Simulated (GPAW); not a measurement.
# Ni K ELNES/XANES of a NiO2 monolayer from DFT, part 2 of 3

Aim: the polarisation-dependent near-edge structure of a NiO2 monolayer.

GPAW 26.7.0; X-ray absorption from dipole matrix elements to empty bands, plane-wave PAW PBE.

So far. Step 3 (Ground state of the crystal): The mesh shows a gap of 1.29 eV. The excited electron is kept all the same, which keeps the cell neutral.

## 5. Spectrum with XCH, Ni atom 1

The holes are 7.5 Å apart. In GPAW the data set carries the hole's charge, so charge=0 means a charged cell and charge=-1 a neutral one. The excited electron is kept in the cell, where it fills the lowest empty states and screens the hole. After the field has converged, empty bands are computed with the density fixed and the dipole matrix elements are summed.

The absorber has 6 O at 1.90 Å (distorted octahedral).

The input, xas.py:

```python
import numpy as np
from ase import Atoms
from ase.parallel import parprint, paropen
from gpaw import GPAW, PW, FermiDirac, Mixer, MixerDif, setup_paths
from gpaw.test import gen
setup_paths.insert(0, '.')
gen('Ni', name='fch1s', xcname='PBE', corehole=(1, 0, 1), write_xml=True)
from gpaw.mpi import world
world.barrier()

atoms = Atoms('Ni7O14',
    cell=[[-7.1, 2.45951215, 0],
     [1.42, -7.37853644, 0],
     [0, 0, 11.5]],
    scaled_positions=[[0, 0, 0.5],
     [0.4285714, 0.1428571, 0.5],
     [0.8571429, 0.2857143, 0.5],
     [0.2857143, 0.4285714, 0.5],
     [0.7142857, 0.5714286, 0.5],
     [0.1428571, 0.7142857, 0.5],
     [0.5714286, 0.8571429, 0.5],
     [0.7619048, 0.8095238, 0.5826087],
     [0.1904762, 0.952381, 0.5826087],
     [0.6190476, 0.0952381, 0.5826087],
     [0.047619, 0.2380952, 0.5826087],
     [0.4761905, 0.3809524, 0.5826087],
     [0.9047619, 0.5238095, 0.5826087],
     [0.3333333, 0.6666667, 0.5826087],
     [0.952381, 0.7619048, 0.4173913],
     [0.3809524, 0.9047619, 0.4173913],
     [0.8095238, 0.047619, 0.4173913],
     [0.2380952, 0.1904762, 0.4173913],
     [0.6666667, 0.3333333, 0.4173913],
     [0.0952381, 0.4761905, 0.4173913],
     [0.5238095, 0.6190476, 0.4173913]],
    pbc=True)
atoms.calc = calc = GPAW(legacy_gpaw=True, mode=PW(450, force_complex_dtype=True), xc='PBE', setups={0: 'fch1s'},
    kpts={'size': (3, 3, 1), 'gamma': True}, occupations=FermiDirac(0.04),
    charge=-1, mixer=Mixer(0.05, 8, 50), maxiter=150,
    convergence={'density': 0.0001, 'eigenstates': 1e-6}, txt='scf.txt')
energy = atoms.get_potential_energy() + calc.get_reference_energy()
ef = calc.get_fermi_level()
out = dict(energy=energy, fermi=ef, forces=atoms.get_forces().tolist())
parprint(f'all-electron energy {energy:.4f} eV, Fermi level {ef:.4f} eV')
ev = np.array([[calc.get_eigenvalues(k, s) for k in range(len(calc.get_ibz_k_points()))] for s in range(calc.get_number_of_spins())])
out['homo'], out['lumo'], out['counts'] = ev[ev < ef].max(), ev[ev > ef].min(), sorted(set((ev < ef).sum((0, 2)).tolist()))
out['filled'] = (ev[:, 0] < ef).sum(1).tolist()

from ase.units import Ha
from gpaw.xas import dipole_matrix_elements
nb = int(calc.get_number_of_electrons() / 2) + 193
top, nb = nb, nb + 8 + nb // 12
nscf = calc.fixed_density(kpts={'size': (3, 3, 1), 'gamma': True}, nbands=nb,
    convergence={'bands': top, 'eigenstates': 5e-3}, maxiter=60, txt='nscf.txt')
cell = atoms.cell.array
ops = [cell.T @ U.T @ np.linalg.inv(cell.T) for U in nscf.wfs.kd.symmetry.op_scc]
filled = [98]  # bands filled in the ground state, by spin
E = np.arange(-6, 28, 0.1)
fwhm = np.interp(E, [4, 25], [1.44, 3.5])
Y, X, zero, highest = 0, 0, 1e9, 1e9
for spin in range(nscf.get_number_of_spins()):
    wfs = nscf.wfs
    mine = wfs.bd.get_slice()  # this rank's bands
    A = dipole_matrix_elements(wfs.setups[0])
    eps = np.zeros((wfs.kd.nibzkpts, nb))
    d = np.zeros((3, A.shape[1], wfs.kd.nibzkpts, nb), complex)
    for kpt in wfs.kpt_u:
        if kpt.s == spin and 0 in kpt.P_ani:
            eps[kpt.k, mine] = kpt.eps_n * Ha
            d[:, :, kpt.k, mine] = (kpt.weight * wfs.nspins / 2) ** 0.5 * np.inner(A, kpt.P_ani[0])
    world.sum(eps)
    world.sum(d)
    T = np.einsum('amkn,bmkn->abkn', d, d.conj()).real
    T = sum(np.einsum('ai,ijkn,bj->abkn', R, T, R) for R in ops) / len(ops)
    empty = np.ones_like(eps, bool) & (np.arange(nb) >= filled[spin])
    zero, highest = min(zero, eps[empty].min()), min(highest, eps[:, top - 1].min())
    lines = [(eps, T, empty)] if spin == 0 else lines + [(eps, T, empty)]
for eps, T, empty in lines:
    f = np.einsum('aakn->akn', T).reshape(3, -1)
    x = eps.ravel() - zero
    w = np.interp(x, E, fwhm) / 2.35482
    g = np.exp(-0.5 * ((E[:, None] - x) / w) ** 2) / (w * (2 * np.pi) ** 0.5)
    Y = Y + (f * empty.ravel()) @ g.T
    X = X + (f * ~empty.ravel()) @ g.T
out.update(E=E.round(2).tolist(), xas=Y.tolist(), xes=X.tolist(), zero=zero, valid=highest - zero, nk=len(eps), nb=nb)
for i in range(0, len(E), 10):
    parprint(f'{E[i]:7.2f}', *(f'{v:10.3e}' for v in Y[:, i]))
import json
with paropen('out.json', 'w') as f:
    json.dump(out, f)
```

Launch:

```bash
$ OMP_NUM_THREADS=1 mpirun -n 4 gpaw python xas.py
```

Numbers of over 12 decimals in the logs are rounded to 6 here.

The log of the run:

```text
Input parameters:
  charge: -1
  convergence: {density: 0.0001,
                eigenstates: 1e-06}
  kpts: {gamma: True,
         size: (3, 3, 1)}
  maxiter: 150
  mixer: {backend: pulay,
          beta: 0.05,
          method: separate,
          nmaxold: 8,
          weight: 50}
  mode: {ecut: 450.000000,
         force_complex_dtype: True,
         name: pw}
  occupations: {fixmagmom: False,
                name: fermi-dirac,
                width: 0.04}
  setups: {0: fch1s}
  xc: PBE

Initialize ...

[... PAW data sets ...]

Reference energy: -309773.910433  # eV

Spin-paired calculation

[... convergence settings ...]
Symmetries present (total): 2
  [... symmetry matrices ...]

9 k-points: 3 x 3 x 1 Monkhorst-Pack grid
5 k-points in the irreducible part of the Brillouin zone
       k-points in crystal coordinates                weights
   0:     0.00000000    0.00000000    0.00000000          1/9
   1:     0.00000000    0.33333333    0.00000000          2/9
   2:     0.33333333   -0.33333333    0.00000000          2/9
   3:     0.33333333    0.00000000    0.00000000          2/9
   4:     0.33333333    0.33333333    0.00000000          2/9

Wave functions: Plane wave expansion
  Cutoff energy: 450.000 eV
  Number of coefficients (min, max): 12105, 12249
  Pulay-stress correction: 0.000000 eV/Ang^3 (de/decut=0.000000)
  Using FFTW library
  Wavefunction extrapolation:
    Improved wavefunction reuse through dual PAW basis

Occupation numbers: Fermi-Dirac:
  width: 0.0400  # eV

Eigensolver
   Davidson(niter=2)

Densities:
  Coarse grid: 40*40*60 grid
  Fine grid: 80*80*120 grid
  Total Charge: 0.000000

Density mixing:
  Method: separate
  Backend: pulay
  Linear mixing parameter: 0.05
  old densities: 8
  Width of damping distribution: 1.1
  Damping of long wavelength oscillations: 50

[... Hamiltonian set-up ...]
Number of atoms: 21
Number of atomic orbitals: 140
Number of bands in calculation: 123
Number of valence electrons: 197
Bands to converge: occupied

... initialized

Initializing position-dependent things.

Density initialized from atomic densities
Creating initial wave functions:
  123 bands from LCAO basis set

               O
          O      O      O
           Ni     Ni     Ni
            ONi    ONi
               Ni    ONi
         O      O      O
                  O

Atomic positions and initial magnetic moments

Positions:
   0 Ni     0.000000    0.000000    5.750000    ( 0.0000,  0.0000,  0.0000)
   1 Ni    -2.840000    0.000000    5.750000    ( 0.0000,  0.0000,  0.0000)
   2 Ni    -5.680000    0.000000    5.750000    ( 0.0000,  0.0000,  0.0000)
   3 Ni    -1.420000   -2.459512    5.750000    ( 0.0000,  0.0000,  0.0000)
   4 Ni    -4.260000   -2.459512    5.750000    ( 0.0000,  0.0000,  0.0000)
   5 Ni     0.000000   -4.919024    5.750000    ( 0.0000,  0.0000,  0.0000)
   6 Ni    -2.840000   -4.919025    5.750000    ( 0.0000,  0.0000,  0.0000)
[...]
18 O     -4.260000   -0.819837    4.800000    ( 0.0000,  0.0000,  0.0000)
  19 O      0.000000   -3.279350    4.800000    ( 0.0000,  0.0000,  0.0000)
  20 O     -2.840000   -3.279349    4.800000    ( 0.0000,  0.0000,  0.0000)

Unit cell:
           periodic     x           y           z      points  spacing
  1. axis:    yes   -7.100000    2.459512    0.000000    40     0.1627
  2. axis:    yes    1.420000   -7.378536    0.000000    40     0.1627
  3. axis:    yes    0.000000    0.000000   11.500000    60     0.1917

  Lengths:   7.513934   7.513934  11.500000
  Angles:   90.000000  90.000000 120.000000

Effective grid spacing dv^(1/3) = 0.1803

iter:   1  -161.953661
iter:   2  -147.692593   -0.62  -1.21
iter:   3  -140.094147   -0.81  -1.30
iter:   4  -139.882257   -1.67  -1.46
iter:   5  -139.375788   -2.01  -1.46
iter:   6  -144.284666   -1.35  -1.50
iter:   7  -142.487665   -2.36  -1.77
iter:   8  -138.831553   -1.71  -1.83
iter:   9  -140.564988   -1.93  -1.99
iter:  10  -138.790278   -2.30  -2.13
iter:  11  -138.805010   -2.90  -2.35
iter:  12  -138.760896c  -3.41  -2.58
iter:  13  -138.761249c  -4.23  -2.82
iter:  14  -138.758600c  -4.59  -2.85
iter:  15  -138.756423c  -4.52  -2.87
iter:  16  -138.762139c  -3.90  -2.96
iter:  17  -138.763780c  -4.61  -3.14
iter:  18  -138.757334c  -4.87  -3.11
iter:  19  -138.753912c  -4.25  -3.20
iter:  20  -138.753878c  -4.59  -3.36
iter:  21  -138.753825c  -5.23  -3.64
iter:  22  -138.753725c  -6.05c -3.85
iter:  23  -138.753724c  -6.16c -4.00c

Converged after 23 iterations.

Dipole moment: (0.000000, 0.000000, -0.000000) |e|*Ang

Energy contributions relative to reference atoms: (reference = -309773.910433)

Kinetic:        +98.464671
Potential:      -92.833664
External:        +0.000000
XC:            -143.919558
Entropy (-ST):   -0.085174
Local:           -0.422586
SIC:             +0.000000
--------------------------
Free energy:   -138.796311
Extrapolated:  -138.753724

Showing only first 2 kpts
 Kpt  Band  Eigenvalues  Occupancy
  0    96     -4.07785    2.00000
  0    97     -3.90500    2.00000
  0    98     -2.71465    0.20266
  0    99     -2.71458    0.20233

  1    96     -4.02784    2.00000
  1    97     -3.79851    2.00000
  1    98     -2.77272    0.65009
[...]
Fermi level: -2.80195

Gap: 1.019 eV
Transition (v -> c):
  (s=0, k=1, n=97, [0.00, 0.33, 0.00]) -> (s=0, k=4, n=98, [0.33, 0.33, 0.00])
Direct/indirect transitions are different
Direct gap: 1.026 eV
Transition at: (s=0, k=1, n=97, [0.00, 0.33, 0.00])

Forces in eV/Ang:
  0 Ni    0.00000    0.00000    0.00000
  1 Ni   -0.01523   -0.01981    0.00674
  2 Ni    0.02472   -0.00314    0.00665
  3 Ni    0.00957   -0.02329   -0.00644
  4 Ni   -0.00957    0.02329    0.00644
  5 Ni   -0.02472    0.00314   -0.00665
  6 Ni    0.01523    0.01981   -0.00674
[...]
18 O    -0.00021    0.00010   -0.06653
 19 O    -0.00226   -0.00953   -0.03361
 20 O     0.00922    0.00296   -0.03363
Scalar-relativistic atomic PBE calculation for Ni (Nickel, Z=28)
Core hole in 1s state (1s occupation: 1.0)
600 radial gridpoints.
|------------------------------------------------|
|------------------------------------------------|
[... the atom generator's iteration count ...]

Energy contributions:
-------------------------
Kinetic:    +1226.304126
XC:           -54.939883
Potential:  -2383.870931
-------------------------
Total:      -1212.506688

state      eigenvalue         ekin         rmax
-----------------------------------------------
1s^1.0 :  -313.915273   397.428263        0.035
2s^2.0 :   -38.993927    76.989022        0.200
2p^6.0 :   -34.473195    76.178750        0.159
3s^2.0 :    -4.892685    17.161601        0.619
3p^6.0 :    -3.438004    15.444847        0.618
3d^8.0 :    -0.940173    10.873998        0.586
4s^2.0 :    -0.559762     1.920528        1.996
4p^0.0 :    -0.328147     1.215595        2.433
-----------------------------------------------
(units: Bohr and Hartree)

Generating PAW setup
Kinetic energy of the core from tauc = 1051.852980
Cutoffs:
rc(s)=2.200
rc(p)=2.280
rc(d)=2.150
rc(vbar)=2.220
rc(comp)=2.180
rc(nct)=2.280

Kinetic energy of the core states: 1042.802006
Charge: 1.0
Core electrons: 11.0
Valence electrons: 16.0
Pseudo-core charge: 0.028568
Shape function alpha=2.104
Pseudo-electron charge 3.630036
state    eigenvalue         norm
--------------------------------
4s(2) :    -0.559762     1.114364
*s    :     0.440238
3p(6) :    -3.438004     0.034317
4p(0) :    -0.328147     1.017532
3d(8) :    -0.940173     0.145855
*d    :     0.059827
--------------------------------

Diagonalizing with gridspacing h=0.050

state   all-electron     PAW
-------------------------------
4s:      -0.559762    -0.560130
3p:      -3.438004    -3.438638
3d:      -0.940173    -0.940862
*f:                   -0.020442
-------------------------------
all-electron energy -309912.6642 eV, Fermi level -2.8020 eV
[...]
25.00  1.108e-07  1.108e-07  1.735e-07
  26.00  1.081e-07  1.081e-07  1.717e-07
  27.00  1.063e-07  1.064e-07  1.704e-07
```

Elapsed: 5.2 min, on 4 MPI ranks of Arm Neoverse V1, shared host; peak memory 0.63 GiB.

The Ni K spectrum, Ni atom 1, excited-electron core hole (neutral cell) (energy from the bottom of the conduction band, which holds the excited electron; intensity scaled to a mean of 1 over the first 20 eV):

| E (eV) | isotropic | ε ∥ x | ε ∥ z |
| --- | --- | --- | --- |
| -2.0 | 0.00 | 0.00 | 0.00 |
| -0.5 | 0.01 | 0.00 | 0.03 |
| 1.0 | 0.06 | 0.03 | 0.13 |
| 2.5 | 0.00 | 0.00 | 0.00 |
| 4.0 | 0.00 | 0.00 | 0.00 |
| 5.5 | 0.00 | 0.00 | 0.00 |
| 7.0 | 0.03 | 0.03 | 0.04 |
| 8.5 | 0.13 | 0.10 | 0.17 |
| 10.0 | 0.55 | 0.32 | 1.01 |
| 11.5 | 1.02 | 0.62 | 1.82 |
| 13.0 | 1.31 | 1.01 | 1.92 |
| 14.5 | 1.78 | 1.73 | 1.90 |
| 16.0 | 2.18 | 2.11 | 2.34 |
| 17.5 | 2.73 | 3.02 | 2.17 |
| 19.0 | 3.16 | 3.98 | 1.51 |
| 20.5 | 2.09 | 2.51 | 1.25 |
| 22.0 | 1.17 | 1.13 | 1.24 |
| 23.5 | 0.90 | 0.78 | 1.14 |
| 25.0 | 0.81 | 0.68 | 1.06 |
| 26.5 | 0.79 | 0.66 | 1.05 |

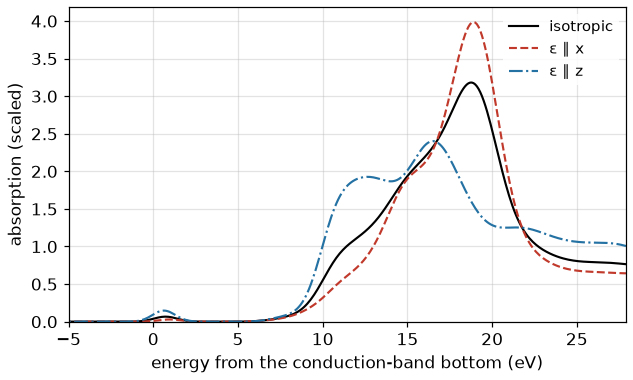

The Ni K edge, Ni atom 1, excited-electron core hole (neutral cell): main maxima at 18.8 eV.

Main maxima below 27 eV (height): 18.8 eV (3.18). A K edge sees empty p states. The first eV above the zero hold little dipole weight, as the lowest empty bands are of d character; the main edge, of 4p character, rises through 0.6 near 10 eV above the zero.

The total-energy difference is 8360.20 eV. One term is added: -28.90 eV, since the hole is spin-paired here and a spin-polarised one costs that much less in the free atom (computed apart). The photon energy is then 8331.30 eV. The tabulated edge of the element is 8333 eV. The functional leaves an error of a few eV in such absolute values.

## 6. Cell without a hole, the energy reference

The absorbing element, whose data set is made anew, changes for the next run, so it gets a reference energy of its own.

The input, scf.py:

```python
import numpy as np
from ase import Atoms
from ase.parallel import parprint, paropen
from gpaw import GPAW, PW, FermiDirac, Mixer, MixerDif, setup_paths
from gpaw.test import gen
setup_paths.insert(0, '.')
gen('O', name='nch1s', xcname='PBE', corehole=(1, 0, 0), write_xml=True)
from gpaw.mpi import world
world.barrier()

atoms = Atoms('Ni7O14',
    cell=[[-7.1, 2.45951215, 0],
     [1.42, -7.37853644, 0],
     [0, 0, 11.5]],
    scaled_positions=[[0, 0, 0.5],
     [0.4285714, 0.1428571, 0.5],
     [0.8571429, 0.2857143, 0.5],
     [0.2857143, 0.4285714, 0.5],
     [0.7142857, 0.5714286, 0.5],
     [0.1428571, 0.7142857, 0.5],
     [0.5714286, 0.8571429, 0.5],
     [0.7619048, 0.8095238, 0.5826087],
     [0.1904762, 0.952381, 0.5826087],
     [0.6190476, 0.0952381, 0.5826087],
     [0.047619, 0.2380952, 0.5826087],
     [0.4761905, 0.3809524, 0.5826087],
     [0.9047619, 0.5238095, 0.5826087],
     [0.3333333, 0.6666667, 0.5826087],
     [0.952381, 0.7619048, 0.4173913],
     [0.3809524, 0.9047619, 0.4173913],
     [0.8095238, 0.047619, 0.4173913],
     [0.2380952, 0.1904762, 0.4173913],
     [0.6666667, 0.3333333, 0.4173913],
     [0.0952381, 0.4761905, 0.4173913],
     [0.5238095, 0.6190476, 0.4173913]],
    pbc=True)
atoms.calc = calc = GPAW(legacy_gpaw=True, mode=PW(450, force_complex_dtype=True), xc='PBE', setups={7: 'nch1s'},
    kpts={'size': (3, 3, 1), 'gamma': True}, occupations=FermiDirac(0.02),
    charge=0, mixer=Mixer(0.05, 8, 50), maxiter=150,
    convergence={'density': 0.0001, 'eigenstates': 1e-6}, txt='scf.txt')
energy = atoms.get_potential_energy() + calc.get_reference_energy()
ef = calc.get_fermi_level()
out = dict(energy=energy, fermi=ef, forces=atoms.get_forces().tolist())
parprint(f'all-electron energy {energy:.4f} eV, Fermi level {ef:.4f} eV')
ev = np.array([[calc.get_eigenvalues(k, s) for k in range(len(calc.get_ibz_k_points()))] for s in range(calc.get_number_of_spins())])
out['homo'], out['lumo'], out['counts'] = ev[ev < ef].max(), ev[ev > ef].min(), sorted(set((ev < ef).sum((0, 2)).tolist()))
out['filled'] = (ev[:, 0] < ef).sum(1).tolist()
import json
with paropen('out.json', 'w') as f:
    json.dump(out, f)
```

Launch:

```bash
$ OMP_NUM_THREADS=1 mpirun -n 4 gpaw python scf.py
```

The log of the run:

```text
Input parameters:
  convergence: {density: 0.0001,
                eigenstates: 1e-06}
  kpts: {gamma: True,
         size: (3, 3, 1)}
  maxiter: 150
  mixer: {backend: pulay,
          beta: 0.05,
          method: separate,
          nmaxold: 8,
          weight: 50}
  mode: {ecut: 450.000000,
         force_complex_dtype: True,
         name: pw}
  occupations: {fixmagmom: False,
                name: fermi-dirac,
[...]
2s(2) :    -0.880545     1.081993
*s    :     0.119455
2p(4) :    -0.331818     0.878848
*p    :     0.668182
*d    :     0.000000
--------------------------------

Diagonalizing with gridspacing h=0.050

state   all-electron     PAW
-------------------------------
2s:      -0.880545    -0.881653
2p:      -0.331818    -0.335594
*d:                    0.049820
*f:                    0.077145
-------------------------------
all-electron energy -318272.8628 eV, Fermi level -2.9074 eV
[key lines of the parts left out:]
Converged after 20 iterations.
Dipole moment: (-0.000000, -0.000000, 0.000000) |e|*Ang
Free energy:   -124.941378
Fermi level: -2.90744
```

Run time: 2 min. Hardware: 4 MPI ranks; peak memory 0.37 GiB.

Reference energy: -318272.863 eV with the cores included.

(Continued in part 3 of 3.)

[Banner, clock and machine lines of the logs are left out without a mark of their own.]

[Logs are printed without paths, hosts, clocks, repeated set-up lines and the standing remarks that a program may print on its own settings, such as how far it seeks lower states.]

[Hosts, paths, dates, database ids (printed as entryN), source tags and the programs' standing remarks are cut or masked in the printed files.]

[Lists of maxima count a maximum above −3 eV only where it reaches 4 % of the highest in the window and stands out from its surroundings by 2 % of it (1.5 % where it reaches 55 %); shoulders and weaker maxima are passed over, and of the rest the first, up to two pre-edge ones and the few strongest are named.]
